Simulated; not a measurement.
# KBiO3 (model cell, started as cubic perovskite with Bi in the octahedra), mode at q = (-0.5, -0.5, -0.5) of 138.6i cm⁻¹, pattern of space group no. 167: energy from the parent against largest atomic shift, fitted and tested on a withheld row

System: KBiO3 (model cell, started as cubic perovskite with Bi in the octahedra), mode at q = (-0.5, -0.5, -0.5) of 138.6i cm⁻¹, pattern of space group no. 167, 2 K, 2 Bi and 6 O in the cell. Cell as run: a = 5.944, b = 5.944, c = 5.944 Å, angles 90.0, 60.0, 60.0°, 10 atoms. From the study “What KBiO3 (model cell, started as cubic perovskite with Bi in the octahedra) distorts into”.

Method: DFT PBEsol, scalar-relativistic, plane waves, PAW; PAW set soft_1. Settings shared by all rows: cutoff 420 eV, Methfessel-Paxton occupations, smearing width 0.2 eV. Of the 4 patterns followed to their end from this parent, this one reaches the lowest energy. Another end point lies within 1 meV/atom; how such a difference moves with mesh and cutoff was not tested. Each path keeps the symmetry of its pattern, so a lower phase may lie along a pattern not tried. Spin-orbit coupling is left out, which can matter for the heavy elements here. A phonon run warned that its eigensolver left some bands unconverged in a pass. The starting cell was built on a prototype and not taken from a measurement, so the phase need not exist.

Results; the value marked ? is withheld:

```csv
largest atomic shift (Å),energy from the parent (meV/atom)
0,0.00
0.04,-0.46
0.08,-1.76
0.14,-4.84
0.22,-9.46
0.32,-11.80
0.45,3.34
0.6,?
```

Q: What energy from the parent should the row at largest atomic shift = 0.6 Å hold? Fit a suitable law to the other rows.

**Law.** Measured from the parent, where it is zero, the energy is expanded in even powers of the amplitude, as for a mode whose two signs are alike. In symbols, E = c2 u² + c4 u⁴ + c6 u⁶, with energy from the parent in meV/atom.

**Fit.** Least squares on 6 rows gives c2 = -276.633, c4 = 1711.33 and c6 = -1302.86.

```csv
largest atomic shift (Å),computed,fit,computed − fit
0.04,-0.46,-0.438,-0.022
0.08,-1.76,-1.701,-0.059
0.14,-4.84,-4.774,-0.066
0.22,-9.46,-9.528,0.068
0.32,-11.80,-11.782,-0.018
0.45,3.34,3.338,0.002
```

The quadratic term is negative, so the parent is unstable along this mode; the fit's minimum lies at u = 0.3 Å, 12 meV/atom down.

**Prediction.** At largest atomic shift = 0.6 Å the law predicts 61.414 meV/atom. The computed value is 72.37 meV/atom, 10.956 above the prediction (17.8 % of it). The row lies beyond the fitted rows, so this is an extrapolation. The miss is 230 times the rms residual of the fit, 0.047.

So the prediction fails: the law follows the fitted rows but not this one.

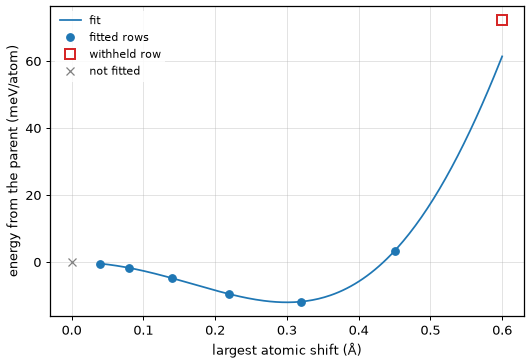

The rows, the fitted law and the withheld row.

Wall times in the study that this comes from, which may hold more runs than are used here (PBEsol, KBiO3, cutoff 420 eV), all on 4 threads of Arm Neoverse V2, shared host:

| run | atoms | k-mesh | q-mesh | runs | wall time |
| --- | --- | --- | --- | --- | --- |
| SCF | 5 | 4×4×4 | – | 1 | 0.59 s |
| cell relaxation | 5 | 8×8×8 | – | 2 | 2.4 to 6.3 s each |
| DFPT phonons | 5 | 8×8×8 | – | 1 | 27 s |
| DFPT phonons | 5 | 8×8×8 | 4×4×4 | 1 | 10 min |
| SCF | 10 | 8×8×8 | – | 17 | 3.4 to 22 s each |
| cell relaxation | 10 | 8×8×8 | – | 2 | 14 to 47 s each |
| DFPT phonons | 10 | 8×8×8 | – | 1 | 7.9 min |

[Logs are printed without paths, hosts, clocks, repeated set-up lines and the standing remarks that a program may print on its own settings, such as how far it seeks lower states.]

[Hosts, paths, dates, database ids (printed as entryN), source tags and the programs' standing remarks are cut or masked in the printed files.]
